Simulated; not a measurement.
Single-point calculation of Al4O

Al4O (P6/mmm, 5 atoms in the cell), computed with DFT PBE, scalar-relativistic, plane waves, PAW, no spin polarisation.

The structure was made by a generator, so it may or may not be a known phase. Figures and captions count atoms from 1; the log counts them from 0 in places.

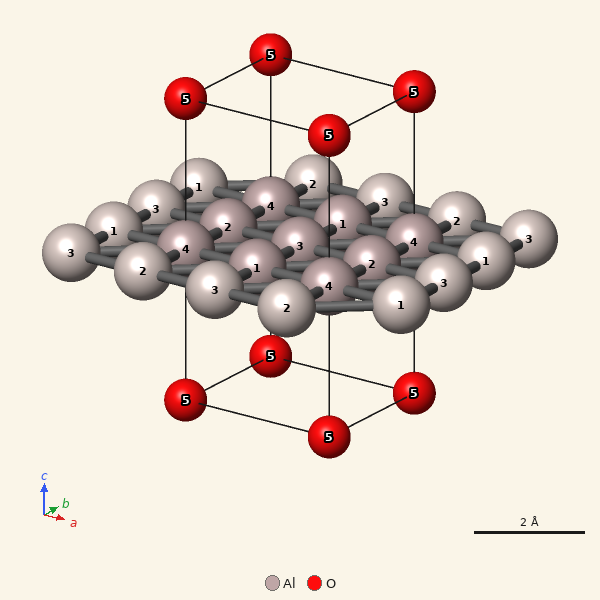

Figure 1. The structure as given in the input (ball-and-stick view of the cell of the calculation, seen slightly off an axis; neighbours outside the cell are drawn fainter; atoms are numbered from 1 in the order of the input). An atom can appear more than once, as a periodic image.

## Input file
```yaml
crystal:
  lattice:
    - [4.21602833, 0.0, 0.0]
    - [-2.10801417, 3.65118764, 0.0]
    - [0.0, 0.0, 5.61744372]
  atoms:
    - { symbol: Al, position: [0.5, 0.0, 0.5] }
    - { symbol: Al, position: [0.0, 0.5, 0.5] }
    - { symbol: Al, position: [0.5, 0.5, 0.5] }
    - { symbol: Al, position: [0.0, 0.0, 0.5] }
    - { symbol: O, position: [0.0, 0.0, 0.0] }
basis:
  ecutwfc: 420
kpoints:
  mp_grid: { grid: [6, 6, 4] }
hamiltonian:
  xc: pbe
scf:
  occupations: { method: gaussian, width: 0.1 }
  lower_state_search: "off"
output:
  forces: true
  stress: true
  eigenvalues: true
```

Run on 1 thread of AMD EPYC (Zen 5), 16 GiB of memory available, shared host.

Command:
```bash
dft run input.yaml --threads 1 --pin off --max-ram 2560MiB --backend cpu --events-out ev --progress --plain --runs-dir out
```

## What the program printed
```
Engine: dft, x86_64-unknown-linux-gnu
Pseudopotentials: kind: paw
Pseudopotential: Al, paw, valence charge 3, recommended cutoff 420 eV (normal), Al.paw
Pseudopotential: O, paw, valence charge 6, recommended cutoff 420 eV (normal), O.paw
Functional definition: PBE
  parameter kappa = 0.804
  parameter beta = 0.06672455060314922
  exchange = pbe_x(kappa = kappa, mu = beta*pi^2/3)
  correlation = pbe_c(beta = beta)
Crystal: 5 atoms, lattice volume = 86.472 Å³
Basis set: ecut = 420 eV, 1669 PW (Γ), exchange–correlation on 60×60×80 points (8 copies of the dense FFT grid, shifted against one another)
Bands: 14, of which v1, the nominal top of the filled ones, is band 9 counted from 1 (8 counted from 0)
Symmetry: 24 space group operations
Space group: P6/mmm (ITA 191), of the structure as read, at distance tolerance 4.4e-5 Å
k-points: 21 of 144
Non-local potential: Al, projectors of the file, l = 0: 2, l = 1: 2, l = 2: 1
Non-local potential: O, projectors of the file, l = 0: 2, l = 1: 2, l = 2: 1
PAW form: soft (Blöchl's): semilocal exchange-correlation on the pseudo side does not see the compensation charge
PAW one-centre angular grid: Al, 110 points (default); XC on 64 Gauss nodes
PAW one-centre angular grid: O, 110 points (default); XC on 64 Gauss nodes
Initial density: superposition of atomic densities (neutral atoms: chi_scale 0, normalization atom), corrected by the library's trained network
Initial wavefunctions: pseudopotential atomic-orbital guess
Functional: x = pbe(κ = 0.804, μ = 0.2195149727645171), c = pbe(β = 0.06672455060314922)
SCF iter   1: F=—  HF=-2699.207260 eV  |F-HF|=—  |Δ(HF+E_count)|=         —  Δρ=2.24e-2  dr2=1.03e0  ethr=1.77e-3  ⟨swp⟩=8.9  Hψ=2406  notcnv=0
preconditioner: auto → LDOS  [metal: Δε(μ)=0.086 eV  Ē_g=7.886 eV  σ=0.100 eV  W_gap=0.44  n_scr=20 (ndim 8)  ℏωp=16.9 eV  f_vac=0.075  D(μ)=3.20/eV (n_scr^D=22)  β→1.0]
SCF iter   2: F=—  HF=-2699.155998 eV  |F-HF|=—  |Δ(HF+E_count)|=   5.13e-2  Δρ=2.24e-2  dr2=8.86e-1  ethr=1.77e-3  ⟨swp⟩=2.1  Hψ=677  notcnv=0  defer=10
SCF iter   3: F=—  HF=-2699.107184 eV  |F-HF|=—  |Δ(HF+E_count)|=   4.88e-2  Δρ=4.06e-3  dr2=3.02e-2  ethr=1.77e-3  ⟨swp⟩=2.0  Hψ=352  notcnv=0  defer=10
SCF iter   4: F=—  HF=-2699.106649 eV  |F-HF|=—  |Δ(HF+E_count)|=   5.35e-4  Δρ=2.35e-3  dr2=5.54e-3  ethr=1.68e-4  ⟨swp⟩=1.4  Hψ=462  notcnv=0  defer=6
SCF iter   5: F=—  HF=-2699.106472 eV  |F-HF|=—  |Δ(HF+E_count)|=   1.76e-4  Δρ=1.22e-3  dr2=2.13e-3  ethr=3.08e-5  ⟨swp⟩=1.0  Hψ=288  notcnv=0  defer=6
SCF iter   6: F=—  HF=-2699.106413 eV  |F-HF|=—  |Δ(HF+E_count)|=   5.92e-5  Δρ=7.10e-4  dr2=7.10e-4  ethr=1.19e-5  ⟨swp⟩=1.0  Hψ=288  notcnv=0  defer=6
SCF iter   7: F=—  HF=-2699.106378 eV  |F-HF|=—  |Δ(HF+E_count)|=   3.56e-5  Δρ=1.76e-4  dr2=4.47e-5  ethr=3.94e-6  ⟨swp⟩=1.0  Hψ=289  notcnv=0  defer=6
SCF iter   8: F=—  HF=-2699.106447 eV  |F-HF|=—  |Δ(HF+E_count)|=   6.93e-5  Δρ=4.14e-5  dr2=1.46e-6  ethr=2.49e-7  ⟨swp⟩=1.4  Hψ=303  notcnv=0  defer=6
SCF iter   9: F=-2699.106447 eV  HF=-2699.106447 eV  |F-HF|=3.51e-8  |Δ(HF+E_count)|=   9.01e-8  Δρ=5.49e-6  dr2=4.12e-8  ethr=5.56e-10  ⟨swp⟩=6.4  Hψ=1631  notcnv=0
SCF 1 converged in 9 iterations: F = -2699.106447 eV  dr2 = 4.12e-8
  greatest PAW one-centre occupation: 0.878 electrons in one spin orbital (limit 2), on the O atom at site 4 (counted from 0), in its partial waves of l = 0
SCF converged after 9 iterations
Free energy (F): -2699.106447 eV
Harris-Foulkes:  -2699.106447 eV  (|F-HF|=3.51e-8)
Internal energy: -2699.077075 eV  (E = F + TS)
E sigma→0 (E₀):  -2699.091761 eV
Entropy (-TS):   -0.029372 eV (-5.874 meV/atom)
Fermi energy:    4.308096 eV
--- Per-component energies (eV) ---
  E_band       = -17.430519
  E_kinetic    = 288.448663
  E_local      = -543.786711  (includes V_loc(G=0)·N_el)
  E_nonlocal   = 108.444881
  E_hartree    = 201.066958
  E_xc         = -239.000063
  E_vxc        = -216.959017  (∫ρ·V_xc dr)
  E_paw        = -2034.442698  (= ΣΔE_a)
  E_vpaw       = -55.711270  (= ΣTr[D̂ρ^β])
  E_aug_tail   = 0.002224  (compensation charges beyond the density's cutoff)
  E_ewald      = -479.810329
  E_smearing   = -0.029372  (= −TS)
  E_closure    = 0.000000  (closes the sum)
  Σ components = -2699.106447   (vs F -2699.106447, Δ=0.00e0)
--- Forces (eV/Å), atoms counted from 1 ---
  atom   1  Al     0.00000000     0.00000000     0.00000000
  atom   2  Al     0.00000000     0.00000000     0.00000000
  atom   3  Al     0.00000000    -0.00000000     0.00000000
  atom   4  Al    -0.00000000     0.00000000     0.00000000
  atom   5  O      0.00000000    -0.00000000     0.00000000
  max |Σ_I F_I| component: 3.78e-31 eV/Å
--- Stress (GPa, compression-positive) ---
      113.444791       0.000000       0.000000
       -0.000000     113.444791       0.000000
        0.000000       0.000000     -20.085030
  P = ⅓ Tr σ = 68.9349 GPa (689.349 kbar)
--- Band table (eV; the first three rows and the last of 21) ---
  k-point 0: bands = ["-10.8591", "-7.9233", "-0.0512", "0.5377", "0.5468", "0.5468", "3.8010", "3.8010", "3.8644", "4.2472", "4.2472", "4.3689", "7.9546", "9.5020"]
  k-point 1: bands = ["-10.8391", "-7.9778", "0.2104", "0.5409", "0.5681", "0.5681", "3.3387", "3.8106", "3.8106", "4.1560", "4.1560", "4.3611", "8.9411", "9.4340"]
  k-point 2: bands = ["-10.8186", "-8.0322", "0.5441", "0.5491", "0.5899", "0.5899", "2.7561", "3.8203", "3.8203", "4.0671", "4.0671", "4.4397", "9.3685", "9.8925"]
  k-point 20: bands = ["-10.7779", "-4.5418", "-4.5269", "-4.5269", "2.7439", "2.7439", "3.3662", "3.3662", "3.5100", "4.1093", "4.9659", "4.9659", "11.7146", "12.0619"]
```

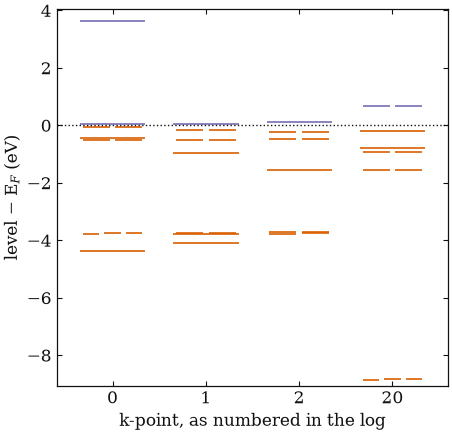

Figure 2. Kohn–Sham levels near the Fermi level (dotted) at the few k-points that the log prints; levels within 0.02 eV of each other stand side by side. The system is metallic on the full mesh.

## Summary

```csv
quantity,value
outcome,converged
space group (tolerance 0.01 Å),P6/mmm (191)
electrons treated,18
free energy,−2699.1064 eV
Fermi energy,4.308 eV
gap on the k-point mesh,none (metallic)
pressure,68.93 GPa
largest force (length of the vector),under 0.001 eV/Å
wall time,0.67 s
peak memory,0.37 GiB
```
